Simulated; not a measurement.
# Minibands of MgI2/CdBr2 superlattices, part 2 of 4

How do the layer thicknesses change the gap of MgI2/CdBr2? The crystals are MgI2 1T layers and CdBr2 1T layers, on a common net of side 4.0 Å (-3.9 % and +0.0 % against typed lattice constants near PBE's). Layer spacings come from each crystal relaxed along the normal on that net, and the joins take the mean spacing. The stacks are then relaxed. The first steps treat the bulk crystals alone. r2SCAN has lattice constants of its own, so the true strain differs.

r2SCAN+D3(BJ) DFT, plane waves, PAW files (the session's first sound run).

So far, gap on path (eV): step 3 (the bulk crystal and its band edges, strain -0.0385 …) 4.03.

## Step 4: Relaxing along the normal, strain 0, crystal CdBr2 1T layers

This step: r2SCAN+D3(BJ) DFT, plane waves, PAW files.

System of this step: CdBr2. The structure is trigonal, space group P-3m1 (No. 164). The conventional cell has a = 4.000 Å, b = 4.000 Å, c = 6.270 Å, α = 90.00°, β = 90.00°, γ = 120.00°. Br has 3 Cd at 2.78 Å nearest. Nearest to Cd lie 6 Br at 2.78 Å. Farther neighbours and most contacts between anions are not listed.

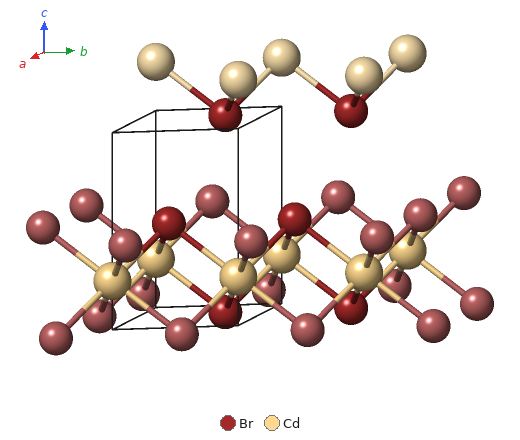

The cell of this step (bromine red, cadmium orange). 1×2×1 cells are drawn. Some periodic images of atoms are drawn too.

The crystal is held to the common net and relaxed along the normal.

input.yaml

```yaml
crystal:
  lattice:
    - [4.0, 0.0, 0.0]
    - [-2.0, 3.4641016151, 0.0]
    - [0.0, 0.0, 6.27]
  atoms:
    - { symbol: Br, position: [0.3333333333, 0.6666666667, 0.0] }
    - { symbol: Cd, position: [0.0, 0.0, 0.2472089314] }
    - { symbol: Br, position: [0.6666666667, 0.3333333333, 0.4944178628] }
kpoints:
  mp_grid: { grid: [8, 8, 4] }
scf:
  occupations: { method: fixed }
  max_iter: 120
hamiltonian:
  xc: r2scan
  dispersion: d3bj
output: {}
relax:
  f_tol: 0.01
  max_steps: 40
  cell: { fix: [a, b, angles] }
```

Command:

```sh
$ dft run input.yaml --threads 4 --pin off --max-ram 10240MiB --backend cpu --events-out ev --progress --plain --runs-dir out
```

Numbers of over 12 decimals in the logs are rounded to 6 here.

Output:

```text
[...]
Crystal: 3 atoms, lattice volume = 86.880 Å³
Basis set: ecut = 500 eV, 2225 PW (Γ), exchange–correlation on 120×120×192 points (64 copies of the dense FFT grid, shifted against one another)
Bands: 21, of which v1, the nominal top of the filled ones, is band 17 counted from 1 (16 counted from 0)
Symmetry: 12 space group operations
[...]
k-points: 35 of 256
[...]
SCF iter   1: F=—  HF=-13857.465951 eV  |F-HF|=—  |Δ(HF+E_count)|=         —  Δρ=4.99e-3  dr2=2.70e-2  dr2_τ=1.99e-2  ethr=1.77e-3  ⟨swp⟩=5.2  Hψ=3028  notcnv=0  defer=69
[...]
SCF iter   6: F=-13857.475038 eV  HF=-13857.475038 eV  |F-HF|=2.14e-8  |Δ(HF+E_count)|=   1.44e-7  Δρ=1.13e-5  dr2=6.99e-8  dr2_τ=6.84e-9  ethr=2.94e-10  ⟨swp⟩=5.3  Hψ=3050  notcnv=0
SCF 1 converged in 6 iterations: F = -13857.475038 eV  dr2 = 6.99e-8
[...]
relax step   1: F+E_penalty+E_count = -13857.47503847 eV  Δ(F+E_penalty+E_count) = +0.000e0 eV  max|allowed force component| = 4.976e-2 eV/Å  Δτ_max = 0.0000 Å  P = +0.098 GPa  Ω = 86.880 Å³  fix = [a, b, alpha, beta, gamma]  reactions: a -0.001, b -0.001 GPa  (6 SCF iters, dr2 threshold 1.00e-7 eV, accepted)
Crystal: 3 atoms, lattice volume = 86.929 Å³
[...]
SCF iter   5: F=-13857.474824 eV  HF=-13857.474824 eV  |F-HF|=2.98e-8  |Δ(HF+E_count)|=   3.31e-7  Δρ=5.70e-6  dr2=2.34e-8  dr2_τ=7.63e-10  ethr=6.42e-10  ⟨swp⟩=5.0  Hψ=2794  notcnv=0
SCF 2 converged in 5 iterations: F = -13857.474824 eV  dr2 = 2.34e-8
relax step   2: F+E_penalty+E_count = -13857.47482404 eV  Δ(F+E_penalty+E_count) = +2.144e-4 eV  max|allowed force component| = 6.218e-2 eV/Å  Δτ_max = 0.0166 Å  P = -0.312 GPa  Ω = 86.929 Å³  energy of the carried Pulay correction = -1.261e-5 eV  fix = [a, b, alpha, beta, gamma]  (5 SCF iters, dr2 threshold 2.18e-7 eV, rejected (line search))
Crystal: 3 atoms, lattice volume = 87.040 Å³
Basis set: ecut = 500 eV, 2237 PW (Γ), exchange–correlation on 120×120×192 points (64 copies of the dense FFT grid, shifted against one another)
[...]
SCF iter   8: F=-13857.475427 eV  HF=-13857.475427 eV  |F-HF|=0.00e0  |Δ(HF+E_count)|=  6.91e-11  Δρ=5.40e-8  dr2=3.85e-12  dr2_τ=4.14e-13  ethr=1.00e-12  ⟨swp⟩=6.5  Hψ=3568  notcnv=0
SCF 3 converged in 8 iterations: F = -13857.475427 eV  dr2 = 3.85e-12
relax step   3: F+E_penalty+E_count = -13857.47542651 eV  Δ(F+E_penalty+E_count) = -3.880e-4 eV  max|allowed force component| = 4.900e-4 eV/Å  Δτ_max = 0.0055 Å  P = -0.109 GPa  Ω = 87.040 Å³  energy of the carried Pulay correction = -4.081e-5 eV  fix = [a, b, alpha, beta, gamma]  reactions: a -0.177, b -0.177 GPa  (8 SCF iters, accepted)
[...]
SCF iter   1: F=—  HF=-13857.475470 eV  |F-HF|=—  |Δ(HF+E_count)|=         —  Δρ=3.81e-6  dr2=1.88e-9  dr2_τ=1.50e-8  ethr=3.78e-7  ⟨swp⟩=4.3  Hψ=5319  notcnv=0  defer=69
eigensolver tolerance schedule: the retry pair's looser diagonalisation over-reported the residual by 68179.56 of it (diagonalisation noise at an unbounded share of the residual, at the tolerance the schedule requests for it); recorded, not acted on — ethr = c·dr2/N_el stays at c = 1.0e-1
[...]
SCF iter   2: F=—  HF=-13857.475473 eV  |F-HF|=—  |Δ(HF+E_count)|=   3.72e-6  Δρ=1.97e-6  dr2=5.06e-10  dr2_τ=9.44e-10  ethr=5.54e-12  ⟨swp⟩=4.3  Hψ=2244  notcnv=0  defer=69
[...]
SCF iter   4: F=-13857.475473 eV  HF=-13857.475473 eV  |F-HF|=9.09e-12  |Δ(HF+E_count)|=  1.60e-10  Δρ=2.32e-7  dr2=8.64e-12  dr2_τ=1.00e-11  ethr=1.00e-12  ⟨swp⟩=6.7  Hψ=3592  notcnv=0
SCF 4 converged in 4 iterations: F = -13857.475473 eV  dr2 = 8.64e-12
relax step   4: F+E_penalty+E_count = -13857.47547331 eV  Δ(F+E_penalty+E_count) = -4.680e-5 eV  max|allowed force component| = 4.877e-4 eV/Å  Δτ_max = 0.0000 Å  P = -0.109 GPa  Ω = 87.040 Å³  fix = [a, b, alpha, beta, gamma]  reactions: a -0.176, b -0.176 GPa  stress off target by 2.61e-2 GPa on what of the cell is left free  SCF on the basis re-selected at this cell (its energy is not comparable with the rows above)  (4 SCF iters)
[...]
SCF converged after 4 iterations
Free energy (F): -13857.475473 eV
[...]
Internal energy: -13857.475473 eV  (E = F + TS)
E sigma→0 (E₀):  -13857.475473 eV
Fermi energy:    3.733603 eV
[...]
--- Forces (eV/Å), atoms counted from 1 ---
  atom   1  Br     0.00000000     0.00000000     0.00048772
  atom   2  Cd     0.00000000     0.00000000     0.00000000
  atom   3  Br    -0.00000000    -0.00000000    -0.00048772
  max |Σ_I F_I| component: 5.42e-20 eV/Å
--- Stress (GPa, compression-positive) ---
       -0.176337       0.000000      -0.000000
        0.000000      -0.176337       0.000000
       -0.000000       0.000000       0.026051
  P = ⅓ Tr σ = -0.1089 GPa (-1.089 kbar)
--- Relaxed structure (3 steps of the walk, 2 accepted, 1 SCFs on fresh bases) ---
[...]
cell:  # Å, volume = 87.0395 Å³
    - [4.000000, 0, 0]
    - [-2.000000, 3.464102, 0]
    - [0, 0, 6.281537]
  atoms:
    - { symbol: Br, position: [0.333333, 0.666667, -0.000872215] }
    - { symbol: Cd, position: [0, 0.0, 0.2472089314] }
    - { symbol: Br, position: [0.666667, 0.333333, 0.495290] }
```

Wall time 2.9 s (4 threads of AMD EPYC 9R45, shared host); peak memory 0.69 GiB; 10 s of CPU time.

The steps of the relaxation:

```csv
step,energy less that of the first step (eV),largest force component (eV/Å),pressure (GPa),volume (Å³)
1,0.0000,0.0498,0.10,86.88
2,0.0002,0.0622,-0.31,86.93
3,-0.0004,0.0005,-0.11,87.04
4*,-0.0004,0.0005,-0.11,87.04
```

Relaxation steps marked * repeat the geometry before them on a plane-wave basis chosen anew for their cell, so energy and pressure can jump there. Relaxation step 2 was tried and not accepted.

The run keeps the 12 symmetry operations that it works with, so distortions that break them were not tested.

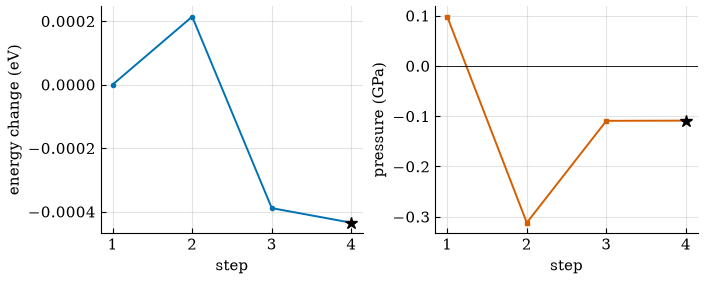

Energy and pressure along the relaxation. Stars mark steps on a basis chosen anew.

```csv
"conventional cell, symmetrised",before,after,change
a (Å),4.000,4.000,-0.0 %
b (Å),4.000,4.000,-0.0 %
c (Å),6.270,6.282,+0.2 %
volume (Å³/atom),28.96,29.01,+0.2 %
```

The relaxed structure:

```xyz
3
Lattice="4.0000 0.0000 0.0000 -2.0000 3.4641 0.0000 0.0000 0.0000 6.2815" Properties=species:S:1:pos:R:3 pbc="T T T"
Br    0.0000    2.3094   -0.0055
Cd    0.0000    0.0000    1.5529
Br    2.0000    1.1547    3.1112
```

This step gave:

* free energy: -13857.4755 eV
* Fermi energy: 3.734 eV
* pressure: -0.1089 GPa

The cell grew by 0.2 % in volume. From the first step to the last the energy fell by 0.000 eV, across changes of basis, and the largest move was 0.005 Å (Br1 and 1 other atom alike).

## Step 5: The bulk crystal and its band edges, strain 0, crystal CdBr2 1T layers

This step: r2SCAN DFT, plane waves, PAW files.

The band edges of the next crystal.

input.yaml

```yaml
crystal:
  lattice:
    - [4.0, 0.0, 0.0]
    - [-2.0, 3.4641016151, 0.0]
    - [0.0, 0.0, 6.281537302]
  atoms:
    - { symbol: Br, position: [0.3333333333, 0.6666666667, -0.0008722145] }
    - { symbol: Cd, position: [0.0, 0.0, 0.2472089314] }
    - { symbol: Br, position: [0.6666666667, 0.3333333333, 0.4952900773] }
kpoints:
  mp_grid: { grid: [8, 8, 4] }
  band_path: { path: [VBM, CBM], npoints: 24 }
scf:
  occupations: { method: fixed }
  max_iter: 120
hamiltonian:
  xc: r2scan
output:
  eigenvalues: true
checkpoint:
  write: CdBr2.run
  compress: false
  write_wavefunctions: false
```

Output:

```text
[...]
Crystal: 3 atoms, lattice volume = 87.040 Å³
Basis set: ecut = 500 eV, 2237 PW (Γ), exchange–correlation on 120×120×192 points (64 copies of the dense FFT grid, shifted against one another)
Bands: 21, of which v1, the nominal top of the filled ones, is band 17 counted from 1 (16 counted from 0)
Symmetry: 12 space group operations
[...]
k-points: 35 of 256
[...]
SCF iter   1: F=—  HF=-13857.078416 eV  |F-HF|=—  |Δ(HF+E_count)|=         —  Δρ=5.00e-3  dr2=2.75e-2  dr2_τ=1.99e-2  ethr=1.77e-3  ⟨swp⟩=5.1  Hψ=3020  notcnv=0  defer=69
[...]
SCF iter   6: F=-13857.087171 eV  HF=-13857.087171 eV  |F-HF|=7.44e-9  |Δ(HF+E_count)|=   1.96e-7  Δρ=1.10e-5  dr2=6.91e-8  dr2_τ=9.31e-9  ethr=2.94e-10  ⟨swp⟩=5.4  Hψ=3521  notcnv=0
SCF 1 converged in 6 iterations: F = -13857.087171 eV  dr2 = 6.91e-8
[...]
SCF converged after 6 iterations
Free energy (F): -13857.087171 eV
[...]
Internal energy: -13857.087171 eV  (E = F + TS)
E sigma→0 (E₀):  -13857.087171 eV
Fermi energy:    3.733589 eV
[...]
--- Band table (eV; the first three rows and the last of 35) ---
  k-point 0: bands = [... 13 lower, 3.3037, 3.5976, 3.5976, 3.6300, 7.2235, 9.7903, 12.6418, 12.6418]
  k-point 1: bands = [... 13 lower, 3.2393, 3.2393, 3.6715, 3.6715, 7.8056, 9.7970, 12.5364, 12.5364]
  k-point 2: bands = [... 13 lower, 3.1919, 3.1919, 3.7285, 3.7285, 8.3964, 9.7386, 12.4403, 12.4403]
  k-point 34: bands = [... 13 lower, 1.4536, 1.8747, 3.5566, 3.6305, 8.8582, 11.2805, 11.6959, 13.0918]
```

The job ended after 2.5 s (4 threads; peak memory 0.61 GiB).

This step gave:

- free energy: -13857.0872 eV
- gap on the k-mesh: 3.490 eV
- gap on path: 3.490 eV, by band count; negative where bands overlap
- edge places on path: 0, 0.3328 1/A along the path

Electronic bands along the path, in eV, zero at the Fermi level (highest filled level under fixed occupations); v1 is the highest filled band, c1 the lowest empty one:

```csv
point,v4,v3,v2,v1,c1,c2
VBM,-0.72,-0.66,-0.23,0.00,4.47,6.63
CBM,-0.43,-0.14,-0.14,-0.10,3.49,6.06
```

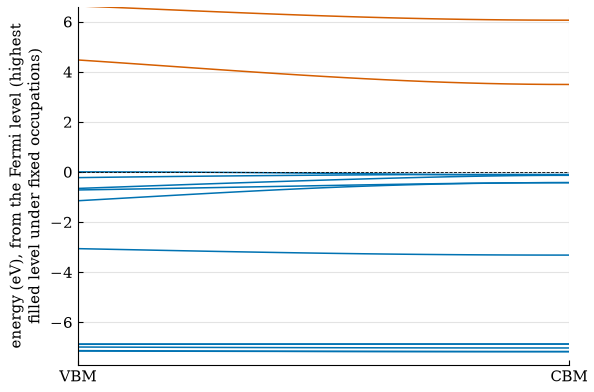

Electronic bands along the path; lines of filled and empty bands in two colours.

The searched edges give 3.49 eV, as on the mesh.

## Step 6: Relaxation, stack MgI2 3 / CdBr2 3, atomic layers of each crystal 3×3

This step: r2SCAN+D3(BJ) DFT, plane waves, PAW files.

System of this step: MgI2 (3) / CdBr2 (3). The cell holds 6 atoms: 2 I, 1 Mg, 2 Br and 1 Cd. Its edges and angles: a = 4.000 Å, b = 4.000 Å, c = 13.315 Å, α = 90.0°, β = 90.0°, γ = 120.0°. Regions: 0: MgI2, 3 atoms (2 I and 1 Mg); 1: CdBr2, 3 atoms (2 Br and 1 Cd). The structure's axis is c.

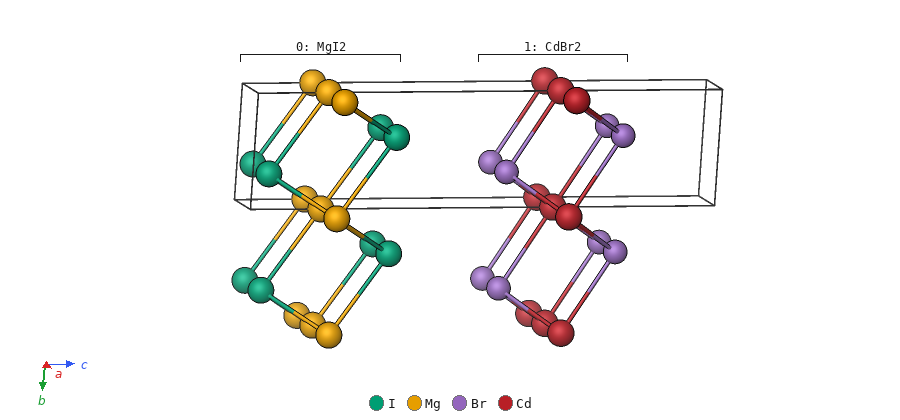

The cell of this step (iodine teal, magnesium orange, bromine purple, cadmium red). 2×2×1 cells are drawn. Some periodic images of atoms are drawn too.

The stack is relaxed at a fixed cell, since the spacings at the joins were only estimated. The total length stays as laid.

input.yaml

```yaml
crystal:
  lattice:
    - [4.0, 0.0, 0.0]
    - [-2.0, 3.4641016151, 0.0]
    - [0.0, 0.0, 13.3152371427]
  atoms:
    - { symbol: I, position: [0.3333333333, 0.6666666667, 0.0] }
    - { symbol: Mg, position: [0.0, 0.0, 0.1290529424] }
    - { symbol: I, position: [0.6666666667, 0.3333333333, 0.2581058848] }
    - { symbol: Br, position: [0.3333333333, 0.6666666667, 0.5120192797] }
    - { symbol: Cd, position: [0.0, 0.0, 0.6290529424] }
    - { symbol: Br, position: [0.6666666667, 0.3333333333, 0.746086605] }
kpoints:
  mp_grid: { grid: [8, 8, 2] }
scf:
  occupations: { method: fixed }
  max_iter: 120
hamiltonian:
  xc: r2scan
  dispersion: d3bj
output:
  eigenvalues: false
  forces: true
relax:
  f_tol: 0.02
  max_steps: 40
```

Output:

```text
[...]
settings of this run that can trade accuracy for cost: output.eigenvalues: false. Do not mix this run's numbers with those of runs without the same settings; the input reference describes each key
[...]
Crystal: 6 atoms, lattice volume = 184.501 Å³
Basis set: ecut = 500 eV, 4711 PW (Γ), exchange–correlation on 120×120×400 points (64 copies of the dense FFT grid, shifted against one another)
Bands: 47, of which v1, the nominal top of the filled ones, is band 39 counted from 1 (38 counted from 0)
Symmetry: 12 space group operations
[...]
k-points: 20 of 128
[...]
SCF iter   1: F=—  HF=-30843.931093 eV  |F-HF|=—  |Δ(HF+E_count)|=         —  Δρ=4.69e-3  dr2=6.19e-2  dr2_τ=2.28e-2  ethr=1.77e-3  ⟨swp⟩=6.1  Hψ=3157  notcnv=0  defer=118
[...]
SCF iter   6: F=-30843.975330 eV  HF=-30843.975331 eV  |F-HF|=1.86e-7  |Δ(HF+E_count)|=   2.55e-6  Δρ=2.65e-5  dr2=1.13e-6  dr2_τ=4.87e-8  ethr=1.28e-8  ⟨swp⟩=5.0  Hψ=3220  notcnv=0
SCF 1 converged in 6 iterations: F = -30843.975330 eV  dr2 = 1.13e-6
[...]
relax step   1: F+E_penalty+E_count = -30843.97533033 eV  Δ(F+E_penalty+E_count) = +0.000e0 eV  max|allowed force component| = 3.975e-3 eV/Å  Δτ_max = 0.0000 Å  (6 SCF iters, dr2 threshold 1.00e-5 eV, accepted)
[...]
SCF iter   3: F=-30843.975331 eV  HF=-30843.975331 eV  |F-HF|=5.01e-8  |Δ(HF+E_count)|=   1.76e-7  Δρ=4.38e-6  dr2=4.87e-8  dr2_τ=1.28e-9  ethr=1.28e-10  ⟨swp⟩=4.6  Hψ=2954  notcnv=0
SCF 2 converged in 3 iterations: F = -30843.975331 eV  dr2 = 4.87e-8
relax step   2: F+E_penalty+E_count = -30843.97533078 eV  Δ(F+E_penalty+E_count) = -4.582e-7 eV  max|allowed force component| = 4.065e-3 eV/Å  Δτ_max = 0.0000 Å  (3 SCF iters, accepted)
[...]
SCF iter   2: F=-30843.975331 eV  HF=-30843.975331 eV  |F-HF|=2.31e-8  |Δ(HF+E_count)|=   3.23e-8  Δρ=2.91e-6  dr2=2.18e-8  dr2_τ=4.02e-10  ethr=6.24e-11  ⟨swp⟩=4.0  Hψ=2306  notcnv=0
SCF 3 converged in 2 iterations: F = -30843.975331 eV  dr2 = 2.18e-8
SCF converged after 2 iterations
Free energy (F): -30843.975331 eV
[...]
Internal energy: -30843.975331 eV  (E = F + TS)
E sigma→0 (E₀):  -30843.975331 eV
Fermi energy:    5.130011 eV
[...]
--- Forces (eV/Å), atoms counted from 1 ---
  atom   1  I     -0.00000000     0.00000000     0.00408242
  atom   2  Mg    -0.00000000     0.00000000     0.00000000
  atom   3  I     -0.00000000    -0.00000000    -0.00408242
  atom   4  Br    -0.00000000     0.00000000    -0.00195033
  atom   5  Cd    -0.00000000     0.00000000     0.00000000
  atom   6  Br    -0.00000000    -0.00000000     0.00195033
  max |Σ_I F_I| component: 4.16e-17 eV/Å
--- Relaxed structure (2 steps of the walk, 2 accepted, 0 SCFs on fresh bases) ---
  F+E_penalty+E_count = -30843.97533078 eV   max|allowed force component| = 4.065e-3 eV/Å
  atoms:
    - { symbol: I, position: [0.333333, 0.666667, -1.666665879381431e-11] }
    - { symbol: Mg, position: [0.0, 0.0, 0.129053] }
    - { symbol: I, position: [0.666667, 0.333333, 0.258106] }
    - { symbol: Br, position: [0.333333, 0.666667, 0.512019] }
    - { symbol: Cd, position: [0.0, 0.0, 0.629053] }
    - { symbol: Br, position: [0.666667, 0.333333, 0.746087] }
[...]
```

Wall time 3.2 s (4 threads); peak memory 1 GiB; 12 s of CPU time.

No atom moved by 0.005 Å in the relaxation.

This step gave:

```yaml
free_energy: -30843.9753 eV
fermi_energy: 5.130 eV
```

The largest force component on a free atom ends at 0.0041 eV/Å.

[end of part 2 of 4]

[Logs are printed without paths, hosts, clocks, repeated set-up lines and the standing remarks that a program may print on its own settings, such as how far it seeks lower states.]

[Hosts, paths, dates, database ids (printed as entryN), source tags and the programs' standing remarks are cut or masked in the printed files.]
